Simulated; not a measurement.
# Bands of 2H-WS₂ bilayer, 2H (AA') along high-symmetry lines in an electric field

2H-WS₂ bilayer, 2H (AA'); a = 3.157 Å in the plane. A PBE calculation by the program (a plane-wave cutoff of 420 eV and 18 × 18 × 1 k-points). The field stands at right angles to the layer. Each panel has its zero at its own valence-band top.

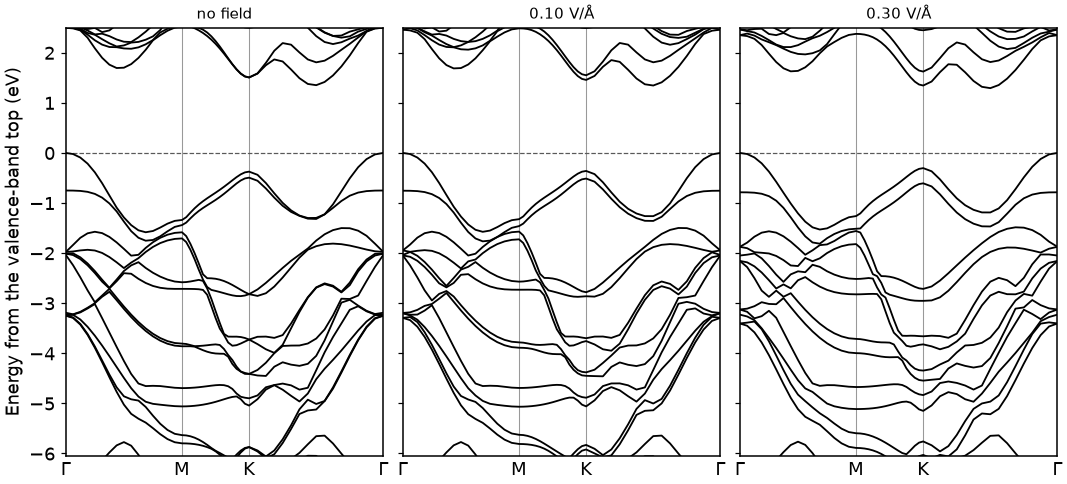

```
   field  gap on the path (eV)  smallest vertical gap (eV)  valence top                               conduction bottom
no field                  1.35                        1.88            Γ  between K and Γ (about 50 % of the way from K)
0.10 V/Å                  1.35                        1.82            Γ  between K and Γ (about 50 % of the way from K)
0.30 V/Å                  1.29                        1.65            Γ  between K and Γ (about 50 % of the way from K)
```

The gap on this path is largest with no field, 1.35 eV, and smallest with 0.30 V/Å, 1.29 eV. PBE as a rule gives too small a gap, so the measured one is probably larger. Spin–orbit coupling is left out.

Wall times of the underlying runs (PBE-D3(BJ), WS2, 6 atoms, k-mesh 18×18×1, cutoff 420 eV), all on 2 threads of Arm Neoverse N1, shared host:

| run | runs | wall time |
| --- | --- | --- |
| SCF, bands and DOS | 1 | 52 s |
| SCF and bands | 2 | 54 to 55 s each |
